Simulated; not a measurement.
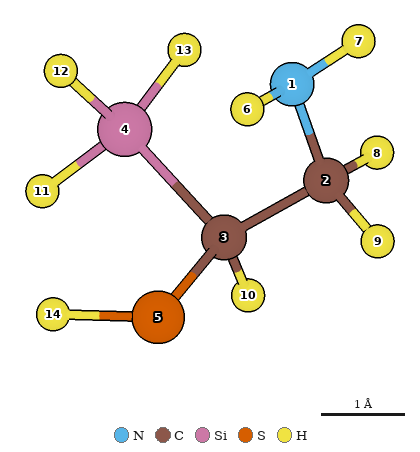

This is the input geometry for a relaxation of C₂H₉NSSi. A ball-and-stick model, seen at a tilt.

The start comes from PBE-D4/def2-SVP.

Level of theory: RKS PBE0-D4/def2-TZVP.

The input:
```yaml
crystal:
  periodic: [false, false, false]
  atoms:
    - {symbol: N, position_ang: [-0.197363, 1.028168, 1.360396]}
    - {symbol: C, position_ang: [-0.879496, 0.985598, 0.072542]}
    - {symbol: C, position_ang: [-0.170431, -0.024416, -0.838145]}
    - {symbol: Si, position_ang: [0.260766, -1.601444, 0.162297]}
    - {symbol: S, position_ang: [1.370461, 0.767796, -1.502796]}
    - {symbol: H, position_ang: [0.754487, 1.397723, 1.225847]}
    - {symbol: H, position_ang: [-0.674510, 1.654172, 2.019096]}
    - {symbol: H, position_ang: [-1.917637, 0.621891, 0.235605]}
    - {symbol: H, position_ang: [-0.974676, 1.971831, -0.453415]}
    - {symbol: H, position_ang: [-0.822992, -0.287029, -1.697377]}
    - {symbol: H, position_ang: [0.618613, -2.661294, -0.854947]}
    - {symbol: H, position_ang: [1.454422, -1.434339, 1.053045]}
    - {symbol: H, position_ang: [-0.939611, -2.081937, 0.932892]}
    - {symbol: H, position_ang: [2.104868, -0.366020, -1.686243]}
basis:
  gaussian: {orbitals: def2-TZVP}
hamiltonian: {xc: pbe0, dispersion: d4}
relax: {f_tol: 0.005, max_steps: 150}
```

> Predict the outcome.

The energy falls by 2.57 kcal/mol in 15 accepted moves (17 points after the start). The largest force component goes from 0.67 to 0.0028 eV/Å. The line search rejected the trial steps at points 11, 13 of the run, counted from 0. The atom that moves furthest after the best rigid fit is H14 (1.15 Å). Largest moves by element: H 1.15 Å, S 0.29 Å, N 0.21 Å, Si 0.17 Å, C 0.07 Å. Some distances before and after: C3–S5 1.856 → 1.820 Å, C3–Si4 1.917 → 1.892 Å, Si4–H11 1.512 → 1.488 Å, C2–H9 1.122 → 1.100 Å. Among the angles between lasting bonds that change: C2–C3–S5 108.4° → 113.1°, S5–C3–H10 108.2° → 103.8°, C2–C3–Si4 109.6° → 112.4°. Among other motions, groups turn about C3–S5 by about 70°. The run took roughly 10 core-minutes on a shared host.

Final geometry:

```xyz
14

N    -0.0423    1.1208    1.2471
C    -0.8581    0.9361    0.0611
C    -0.2042   -0.0855   -0.8552
Si    0.1969   -1.7036    0.0394
S     1.2962    0.5439   -1.6716
H     0.8053    1.6220    1.0075
H    -0.5276    1.6688    1.9447
H    -1.8284    0.5376    0.3770
H    -1.0515    1.8632   -0.4994
H    -0.8771   -0.3179   -1.6867
H     0.3421   -2.7755   -0.9819
H     1.4707   -1.6016    0.7936
H    -0.9133   -2.0709    0.9598
H     2.1782    0.2332   -0.7065
```

The end point in the same view:

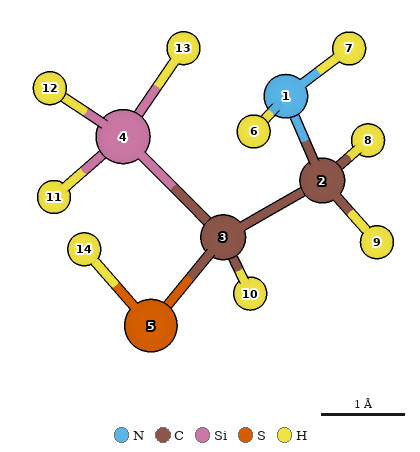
